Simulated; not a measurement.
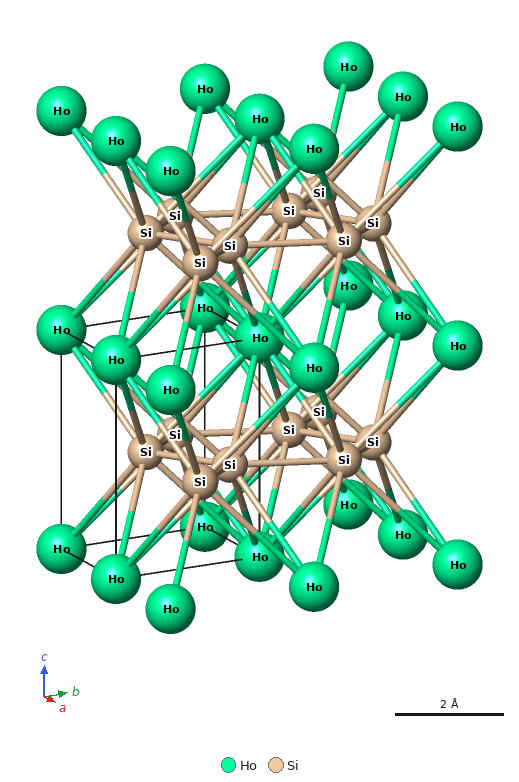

*The input geometry (ball-and-stick view of the cell of the calculation, repeated 2 × 2 × 2, seen slightly off an axis). An atom can appear more than once, as a periodic image.*

Near neighbours in the periodic cell (some may lie outside the picture): Ho has 12 Si at 3.01 Å; Si has 6 Ho at 3.01 Å and 3 Si at 2.20 Å.

# Run report: HoSi₂, single-point calculation

HoSi₂ (P6/mmm, 3 atoms in the cell), computed with DFT, LDA, plane waves, PAW, Ueff = 6 eV on Ho f.

The structure was built on a prototype by a generator; it need not be a known phase. The run did not end well.

### Output
```
Ho: projections on atomic orbitals take those of the free atom [Kr 4d10] 4f11 5s2 5p6 5d0 6s2, of charge +0.00 (hamiltonian.pseudopotentials.projection_atoms); the dataset's partial waves leave at most 4.5e-4 of an orbital's norm unspanned inside its sphere
Si: projections on atomic orbitals take those of the free atom [Ne] 3s2 3p2, of charge +0.00 (hamiltonian.pseudopotentials.projection_atoms); the dataset's partial waves leave at most 6.1e-8 of an orbital's norm unspanned inside its sphere
band count auto-derived: 22 (N_el = 29.0; filled up to band 15; 21 by the electrons, moments and atoms)
Engine: dft, aarch64-unknown-linux-gnu
Pseudopotentials: kind: paw
Pseudopotential: Ho, paw, valence charge 21, recommended cutoff 420 eV (normal), Ho.paw
Pseudopotential: Si, paw, valence charge 4, recommended cutoff 420 eV (normal), Si.paw
Functional definition: SPW92
  exchange = slater_x
  correlation = pw_c
Crystal: 3 atoms, lattice volume = 51.793 Å³
Basis set: ecut = 420 eV, 1009 PW (Γ)
Bands: 24, of which v1, the nominal top of the filled ones, is band 15 counted from 1 (14 counted from 0)
Symmetry: 1 space group operations
k-points: 256 of 512 (time reversal used)
Non-local potential: Ho, projectors of the file, l = 0: 3, l = 1: 2, l = 2: 2, l = 3: 3
Non-local potential: Si, projectors of the file, l = 0: 2, l = 1: 2, l = 2: 2
PAW form: soft (Blöchl's): semilocal exchange-correlation on the pseudo side does not see the compensation charge
PAW frozen core: Ho, regenerated for the run's functional, and the local potential with it (the file was generated under x = pbe(κ = 0.804, μ = 0.2195149727645171), c = pbe(β = 0.06672455060314922))
PAW frozen core: Si, regenerated for the run's functional, and the local potential with it (the file was generated under x = pbe(κ = 0.804, μ = 0.2195149727645171), c = pbe(β = 0.06672455060314922))
PAW one-centre angular grid: Ho, 590 points (default); XC on 64 Gauss nodes
PAW one-centre angular grid: Si, 110 points (default); XC on 64 Gauss nodes
Initial density: superposition of atomic densities (chi_scale 0.1, normalization cell, long waves kept (reshape's long-wave potential 0.00 eV rms))
Initial wavefunctions: pseudopotential atomic-orbital guess
Functional: x = slater, c = lda
SCF iter   1: F=—  HF=-12317.208082 eV  |F-HF|=—  |Δ(HF+E_count)|=         —  Δρ=5.36e-2 (↑1.46e-2 ↓5.36e-2)  dr2=1.04e0  dr2_m=3.74e-1  M=3.874 μB ∫|m|=3.904 μB  β_m=0.30  ethr=3.10e-3  ⟨swp⟩=5.4  Hψ=59866  notcnv=0
preconditioner: auto → Kerker (q_TF=auto, 2.477 Å⁻¹)  [metal: Δε(μ)=0.031 eV  Ē_g=12.398 eV  σ=0.300 eV  W_gap=0.03  n_scr=20 (ndim 8)  ℏωp=26.8 eV  f_vac=0.000  D(μ)=1.23/eV (n_scr^D=8)]
spin=Collinear: Kerker preconditioning applied to the charge; magnetization (m = ρ↑ − ρ↓) channel mixes plain (no charge-response kernel on spin).
SCF iter   2: F=—  HF=-12317.269025 eV  |F-HF|=—  |Δ(HF+E_count)|=   6.09e-2  Δρ=3.82e-2 (↑1.34e-2 ↓3.82e-2)  dr2=4.71e-1  dr2_m=2.35e-1  M=3.898 μB ∫|m|=3.928 μB  β_m=0.64  ethr=3.10e-3  ⟨swp⟩=2.0  Hψ=20534  notcnv=0
SCF iter   3: F=—  HF=-12317.606276 eV  |F-HF|=—  |Δ(HF+E_count)|=   3.37e-1  Δρ=2.54e-2 (↑8.41e-3 ↓2.54e-2)  dr2=4.72e-1  dr2_m=3.70e-2  M=4.029 μB ∫|m|=4.065 μB  β_m=0.57  ethr=1.62e-3  ⟨swp⟩=2.5  Hψ=22369  notcnv=0
SCF iter   4: F=—  HF=-12317.429670 eV  |F-HF|=—  |Δ(HF+E_count)|=   1.77e-1  Δρ=2.86e-3 (↑2.86e-3 ↓2.29e-3)  dr2=8.50e-3  dr2_m=1.30e-3  M=4.057 μB ∫|m|=4.092 μB  β_m=0.74  ethr=1.62e-3  ⟨swp⟩=2.0  Hψ=24012  notcnv=0
SCF iter   5: F=—  HF=-12317.495961 eV  |F-HF|=—  |Δ(HF+E_count)|=   6.63e-2  Δρ=5.13e-3 (↑8.29e-4 ↓5.13e-3)  dr2=1.10e-2  dr2_m=2.99e-3  M=3.978 μB ∫|m|=4.022 μB  β_m=0.74  ethr=2.93e-5  ⟨swp⟩=2.0  Hψ=23451  notcnv=0
SCF iter   6: F=—  HF=-12317.512751 eV  |F-HF|=—  |Δ(HF+E_count)|=   1.68e-2  Δρ=2.27e-3 (↑5.81e-4 ↓2.27e-3)  dr2=2.61e-3  dr2_m=5.22e-4  M=3.955 μB ∫|m|=4.002 μB  β_m=0.87  ethr=2.93e-5  ⟨swp⟩=2.0  Hψ=20693  notcnv=0
SCF iter   7: F=—  HF=-12317.524848 eV  |F-HF|=—  |Δ(HF+E_count)|=   1.21e-2  Δρ=1.33e-3 (↑2.53e-4 ↓1.33e-3)  dr2=6.59e-4  dr2_m=2.82e-4  M=3.920 μB ∫|m|=3.971 μB  β_m=0.94  ethr=8.98e-6  ⟨swp⟩=2.0  Hψ=23336  notcnv=0
SCF iter   8: F=—  HF=-12317.526842 eV  |F-HF|=—  |Δ(HF+E_count)|=   1.99e-3  Δρ=5.00e-4 (↑9.68e-5 ↓5.00e-4)  dr2=9.88e-5  dr2_m=3.83e-5  M=3.912 μB ∫|m|=3.963 μB  β_m=0.97  ethr=2.27e-6  ⟨swp⟩=2.0  Hψ=22357  notcnv=0
SCF iter   9: F=—  HF=-12316.291022 eV  |F-HF|=—  |Δ(HF+E_count)|=         —  Δρ=9.92e-2 (↑4.12e-2 ↓9.92e-2)  dr2=1.73e0  dr2_m=2.33e0  M=2.923 μB ∫|m|=2.949 μB  β_m=0.97  ethr=3.41e-7  ⟨swp⟩=3.2  Hψ=26336  notcnv=0
Mixer restart at iter 9: flushing history
SCF iter  10: F=—  HF=-12318.353803 eV  |F-HF|=—  |Δ(HF+E_count)|=    2.06e0  Δρ=2.78e-2 (↑2.78e-2 ↓1.14e-2)  dr2=4.40e-1  dr2_m=3.73e-2  M=2.919 μB ∫|m|=2.935 μB  β_m=0.95  ethr=3.41e-7  ⟨swp⟩=8.6  Hψ=78955  notcnv=0
SCF iter  11: F=—  HF=-12320.380781 eV  |F-HF|=—  |Δ(HF+E_count)|=    2.03e0  Δρ=6.57e-2 (↑6.57e-2 ↓4.02e-2)  dr2=4.57e0  dr2_m=7.80e-2  M=3.040 μB ∫|m|=3.060 μB  β_m=0.65  ethr=3.41e-7  ⟨swp⟩=5.7  Hψ=63417  notcnv=0  recentre
SCF iter  12: F=—  HF=-12317.383672 eV  |F-HF|=—  |Δ(HF+E_count)|=    3.00e0  Δρ=1.70e-2 (↑1.70e-2 ↓6.07e-3)  dr2=2.94e-1  dr2_m=1.49e-2  M=3.015 μB ∫|m|=3.034 μB  β_m=0.46  ethr=3.41e-7  ⟨swp⟩=6.3  Hψ=68139  notcnv=0
SCF iter  13: F=—  HF=-12317.459704 eV  |F-HF|=—  |Δ(HF+E_count)|=   7.60e-2  Δρ=2.18e-2 (↑2.18e-2 ↓9.78e-3)  dr2=3.73e-1  dr2_m=1.77e-2  M=3.035 μB ∫|m|=3.063 μB  β_m=0.66  ethr=3.41e-7  ⟨swp⟩=7.6  Hψ=71942  notcnv=0
SCF iter  14: F=—  HF=-12317.394454 eV  |F-HF|=—  |Δ(HF+E_count)|=   6.53e-2  Δρ=3.13e-3 (↑2.08e-3 ↓3.13e-3)  dr2=7.90e-3  dr2_m=1.58e-4  M=3.042 μB ∫|m|=3.070 μB  β_m=0.83  ethr=3.41e-7  ⟨swp⟩=6.4  Hψ=62192  notcnv=0
SCF iter  15: F=—  HF=-12317.459866 eV  |F-HF|=—  |Δ(HF+E_count)|=   6.54e-2  Δρ=8.37e-3 (↑3.35e-3 ↓8.37e-3)  dr2=1.17e-2  dr2_m=1.62e-2  M=3.107 μB ∫|m|=3.153 μB  β_m=0.84  ethr=3.41e-7  ⟨swp⟩=4.1  Hψ=40926  notcnv=0  recentre
SCF iter  16: F=—  HF=-12317.472860 eV  |F-HF|=—  |Δ(HF+E_count)|=   1.30e-2  Δρ=2.64e-3 (↑2.45e-3 ↓2.64e-3)  dr2=6.99e-5  dr2_m=3.07e-3  M=3.120 μB ∫|m|=3.171 μB  β_m=0.92  ethr=3.41e-7  ⟨swp⟩=4.0  Hψ=37633  notcnv=0
SCF iter  17: F=—  HF=-12317.478501 eV  |F-HF|=—  |Δ(HF+E_count)|=   5.64e-3  Δρ=2.55e-3 (↑1.36e-3 ↓2.55e-3)  dr2=8.09e-4  dr2_m=1.81e-3  M=3.136 μB ∫|m|=3.192 μB  β_m=0.96  ethr=2.41e-7  ⟨swp⟩=2.0  Hψ=21062  notcnv=0
SCF iter  18: F=—  HF=-12317.481875 eV  |F-HF|=—  |Δ(HF+E_count)|=   3.37e-3  Δρ=3.13e-4 (↑1.18e-4 ↓3.13e-4)  dr2=2.10e-5  dr2_m=2.19e-5  M=3.142 μB ∫|m|=3.203 μB  β_m=0.94  ethr=2.41e-7  ⟨swp⟩=4.1  Hψ=34962  notcnv=0
SCF iter  19: F=—  HF=-12317.481659 eV  |F-HF|=—  |Δ(HF+E_count)|=   2.16e-4  Δρ=6.87e-5 (↑5.15e-6 ↓6.87e-5)  dr2=2.34e-6  dr2_m=5.69e-7  M=3.142 μB ∫|m|=3.202 μB  β_m=0.92  ethr=7.23e-8  ⟨swp⟩=2.0  Hψ=20676  notcnv=0
the search's bands could not separate two orbital orders of the open f shells, so an SCF was run in each to a loose threshold (50 iterations in all; the second only if the first converged). The order that converged lower by more than 1 meV is used, otherwise the one that the bands rank lower
Initial density: handed on by an earlier stage of this run
SCF iter   1: F=—  HF=-12317.557934 eV  |F-HF|=—  |Δ(HF+E_count)|=         —  Δρ=3.35e-2 (↑2.69e-3 ↓3.35e-2)  dr2=3.62e-1  dr2_m=1.44e-1  M=3.687 μB ∫|m|=3.756 μB  ethr=3.45e-6  ⟨swp⟩=8.3  Hψ=79953  notcnv=0
preconditioner: auto → Kerker (q_TF=auto, 2.477 Å⁻¹)  [metal: Δε(μ)=0.018 eV  Ē_g=13.464 eV  σ=0.300 eV  W_gap=0.01  n_scr=20 (ndim 8)  ℏωp=26.8 eV  f_vac=0.000  D(μ)=1.22/eV (n_scr^D=8)]
spin=Collinear: Kerker preconditioning applied to the charge; magnetization (m = ρ↑ − ρ↓) channel mixes plain (no charge-response kernel on spin).
SCF iter   2: F=—  HF=-12318.944385 eV  |F-HF|=—  |Δ(HF+E_count)|=    1.39e0  Δρ=4.65e-2 (↑2.35e-2 ↓4.65e-2)  dr2=2.85e0  dr2_m=7.00e-2  M=3.878 μB ∫|m|=3.966 μB  β_m=0.30  ethr=3.45e-6  ⟨swp⟩=6.2  Hψ=62456  notcnv=0
SCF iter   3: F=—  HF=-12317.714675 eV  |F-HF|=—  |Δ(HF+E_count)|=    1.23e0  Δρ=1.24e-2 (↑6.11e-3 ↓1.24e-2)  dr2=3.78e-1  dr2_m=8.12e-3  M=3.799 μB ∫|m|=3.872 μB  β_m=0.32  ethr=3.45e-6  ⟨swp⟩=5.1  Hψ=50616  notcnv=0
SCF iter   4: F=—  HF=-12317.635648 eV  |F-HF|=—  |Δ(HF+E_count)|=   7.90e-2  Δρ=9.32e-3 (↑4.33e-3 ↓9.32e-3)  dr2=2.04e-1  dr2_m=5.07e-3  M=3.809 μB ∫|m|=3.882 μB  β_m=0.57  ethr=3.45e-6  ⟨swp⟩=2.3  Hψ=26215  notcnv=0
SCF iter   5: F=—  HF=-12317.549076 eV  |F-HF|=—  |Δ(HF+E_count)|=   8.66e-2  Δρ=1.48e-3 (↑1.19e-3 ↓1.48e-3)  dr2=1.99e-3  dr2_m=4.44e-5  M=3.828 μB ∫|m|=3.900 μB  β_m=0.78  ethr=3.45e-6  ⟨swp⟩=4.1  Hψ=34130  notcnv=0
SCF iter   6: F=—  HF=-12317.554649 eV  |F-HF|=—  |Δ(HF+E_count)|=   5.57e-3  Δρ=2.02e-3 (↑4.35e-4 ↓2.02e-3)  dr2=1.43e-3  dr2_m=3.76e-4  M=3.808 μB ∫|m|=3.880 μB  β_m=0.89  ethr=3.45e-6  ⟨swp⟩=2.0  Hψ=24139  notcnv=0
SCF iter   7: F=—  HF=-12317.556710 eV  |F-HF|=—  |Δ(HF+E_count)|=   2.06e-3  Δρ=1.64e-3 (↑1.97e-4 ↓1.64e-3)  dr2=9.05e-4  dr2_m=3.72e-4  M=3.786 μB ∫|m|=3.859 μB  β_m=0.95  ethr=3.45e-6  ⟨swp⟩=2.0  Hψ=20664  notcnv=0
Error: SIGTERM received: cancelled by the caller after 7 completed SCF iterations
```

This output came from the following input.

### Input file
```yaml
crystal:
  lattice:
    - [3.808345667365, -5.773508034568e-11, 0.0]
    - [-1.904172833632, 3.298124094359, 0.0]
    - [0.0, 0.0, 4.1235322123]
  atoms:
    - { symbol: Ho, position: [0.0, 0.0, 0.0], spin: 4.0 }
    - { symbol: Si, position: [0.3333333333333, 0.6666666666667, 0.5] }
    - { symbol: Si, position: [0.6666666666667, 0.3333333333333, 0.5] }
  symmetry: { detect: false }
basis:
  ecutwfc: 420
  ecutrho_ratio: 4
kpoints:
  mp_grid: { grid: [8, 8, 8], shift: [0.5, 0.5, 0.5] }
hamiltonian:
  xc: lda
  hubbard: { sites: [{ species: Ho, l: f, u_eff: 6.0 }] }
scf:
  occupations: { method: fermi_dirac, width: 0.3 }
output:
  forces: true
  stress: true
magnetization:
  spin_polarized: true
```

Launch command:
```bash
dft run input.yaml --threads 4 --pin off --max-ram 9216MiB --backend cpu --events-out ev --progress --plain --runs-dir out
```

### What the run reported

| quantity | value |
| --- | --- |
| outcome | stopped at the time limit |
| space group (tolerance 0.01 Å) | P6/mmm (191) |
| hardware | 4 threads of Arm Neoverse V1, 24 GiB of memory available, shared host |
| wall time | 5.6 min (CPU time 21 min) |
| peak memory | 0.86 GiB |

Settings chosen away from the usual ones: crystal.symmetry = {"detect": false}, scf.occupations.method = "fermi_dirac", scf.occupations.width = 0.3, kpoints.mp_grid.shift = [0.5, 0.5, 0.5]. The run was cut off by its time limit, so the output is incomplete. The program warns: cancelled by the caller after 7 completed SCF iterations.
